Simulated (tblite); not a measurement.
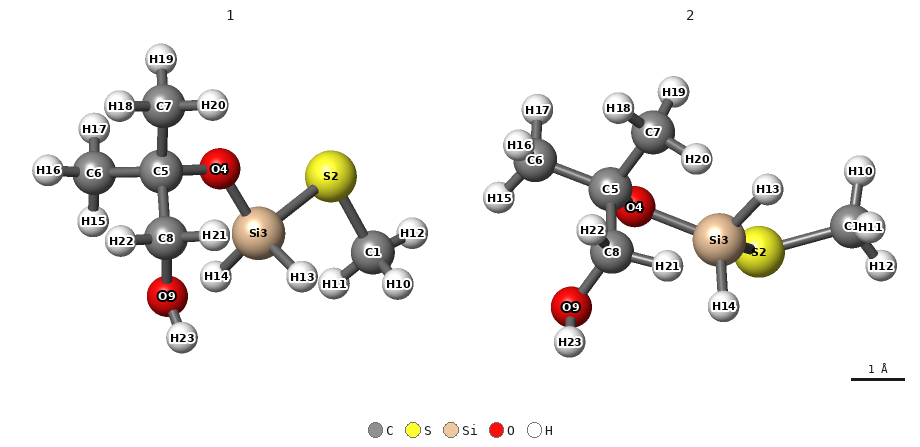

Two geometries of C₅H₁₄O₂SSi, drawn at one scale. One is the start of a relaxation, the other its converged end. The picture is a ball-and-stick view, seen at a tilt.

Level of theory: tblite 0.8.0, GFN2-xTB geometry optimisation, gas phase. 

### Which one is relaxed?

Structure 1 is the relaxed one. The energy falls by 115.6 kJ/mol in 226 geometry steps. The largest move after the best rigid fit is that of H11, 2.46 Å. By element the largest moves are H 2.46 Å, S 1.73 Å, O 1.36 Å, C 0.95 Å, Si 0.13 Å. Among the contacts that change: Si3–O9 3.526 → 2.624 Å, Si3–O4 1.729 → 1.605 Å, C1–H11 1.126 → 1.085 Å, C1–H10 1.117 → 1.085 Å. Bond angles that change, for instance: Si3–O4–C5 110.7° → 127.7°, C1–S2–Si3 105.7° → 96.8°, S2–Si3–O4 108.6° → 99.7°. Among other motions, groups turn about O4–C5 by about 95°, C1–S2 by about 40°, S2–Si3 by about 35°. The run took 3.9 s on 1 thread of Intel(R) Xeon(R) Processor @ 2.70GHz (shared host).
